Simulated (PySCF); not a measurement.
# C₄H₆F₂O₂: excited-state calculation

The run: excited-state calculation of C₄H₆F₂O₂. Method and program: TDDFT PBE0/pcseg-1, vertical, gas phase, core orbitals frozen in the response (PySCF 2.14.0).

The geometry comes from this level: GFN2-xTB. It belongs to a series of runs on one base structure; here: PBE0/pcseg-1; 3 states; grid level 1; aux def2-qzvpp-jkfit.

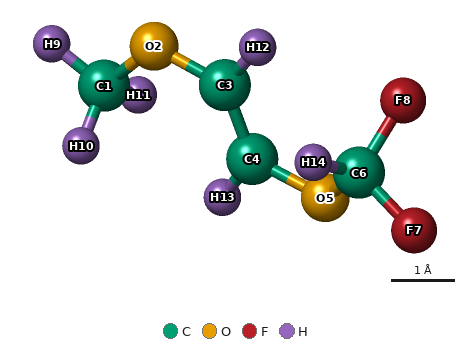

The input geometry (ball-and-stick view, seen at a tilt; atoms are numbered from 1 in the order of the input).

## The input
```
{"job": {"kind": "uv", "xc": "PBE0", "basis": "pcseg-1", "nstates": 3, "ntriplets": 5, "tda": false, "grid": 1, "scf": {"aux": "def2-qzvpp-jkfit"}}, "charge": 0, "multiplicity": 1}
C      2.532648    -0.005385    -0.124600
O      1.558432    -0.997318     0.109597
C      0.258794    -0.642596     0.013328
C     -0.219244     0.568412    -0.251703
O     -1.566916     0.903022    -0.336328
C     -2.458408     0.084002     0.247351
F     -3.619753     0.742435     0.357144
F     -2.726910    -1.015273    -0.509892
H      3.494394    -0.502374    -0.012213
H      2.451741     0.807965     0.602927
H      2.447720     0.403330    -1.135526
H     -0.372070    -1.501731     0.190926
H      0.376981     1.437850    -0.467181
H     -2.158086    -0.282811     1.249202
```

The first line tells a small driver script what to run in PySCF; the rest is the geometry in Å.

Hardware: 1 CPU thread, shared host.

Run as:
```bash
OMP_NUM_THREADS=1 python <driver script> task.json out
```

## Log
```
final grid: 56512 points
cycle   1  E = -505.3625834280  dE =  1.326e+00  |g| = 8.227e-01  |ddm| = 3.652e+00
cycle   2  E = -505.2444519140  dE =  1.181e-01  |g| = 1.180e+00  |ddm| = 1.338e+00
cycle   3  E = -505.4828062433  dE = -2.384e-01  |g| = 9.888e-02  |ddm| = 8.399e-01
cycle   4  E = -505.4838519269  dE = -1.046e-03  |g| = 6.747e-02  |ddm| = 1.300e-01
cycle   5  E = -505.4847648184  dE = -9.129e-04  |g| = 1.132e-02  |ddm| = 6.541e-02
cycle   6  E = -505.4847896706  dE = -2.485e-05  |g| = 5.050e-03  |ddm| = 1.497e-02
cycle   7  E = -505.4847954166  dE = -5.746e-06  |g| = 9.654e-04  |ddm| = 4.578e-03
cycle   8  E = -505.4847955757  dE = -1.590e-07  |g| = 2.089e-04  |ddm| = 8.164e-04
cycle   9  E = -505.4847955833  dE = -7.658e-09  |g| = 5.524e-05  |ddm| = 1.780e-04
cycle  10  E = -505.4847955838  dE = -5.158e-10  |g| = 2.423e-05  |ddm| = 5.596e-05
converged SCF energy = -505.4847955838

Static polarisability (au): isotropic 50.843, principal 36.131 48.041 68.357

Singlet excitations
state   eV       nm        f      main configurations
  1   6.8308    181.5   0.00748   H->L+2 0.67, H->L+1 0.20, H->L+3 0.09
  2   6.9876    177.4   0.13300   H->L+1 0.53, H->L 0.37
  3   7.1121    174.3   0.21642   H->L 0.55, H->L+1 0.26, H->L+2 0.11

Triplet excitations (Tamm-Dancoff, eV): 4.4068 6.4641 6.8640 7.3405 8.1390
```

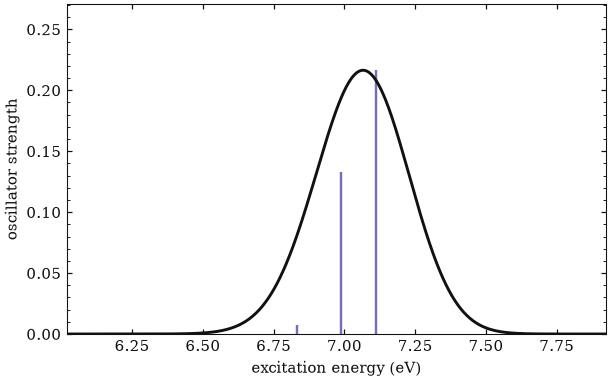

Computed excitations as sticks (degenerate states added up, dark ones marked on the axis), with a Gaussian envelope of 0.35 eV full width at half maximum, scaled to the tallest. Of the 3 states the lowest lies at 6.83 eV (f = 0.007); the strongest line is at 7.11 eV, or 174 nm (f = 0.216).

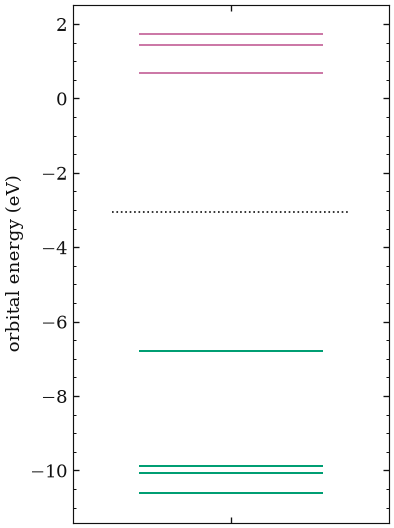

Orbital energies near the frontier; the dotted line parts filled from empty levels, and levels within 0.02 eV of each other stand side by side. Highest filled −6.80 eV, lowest empty 0.67 eV, 7.47 eV apart.

## Key numbers

```csv
quantity,value
outcome,converged
total energy,−505.484796 hartree
HOMO,−6.80 eV
LUMO,0.67 eV
dipole moment,3.40 D
mean polarisability,50.84 a.u.
lowest singlet excitation,6.83 eV
wall time,13 s
peak memory,0.74 GiB
```

## Notes

Settings chosen away from the usual ones: PBE0/pcseg-1; 3 states; grid level 1; aux def2-qzvpp-jkfit.

Hardware: one thread of Arm Neoverse V2. The machine was shared with other jobs.
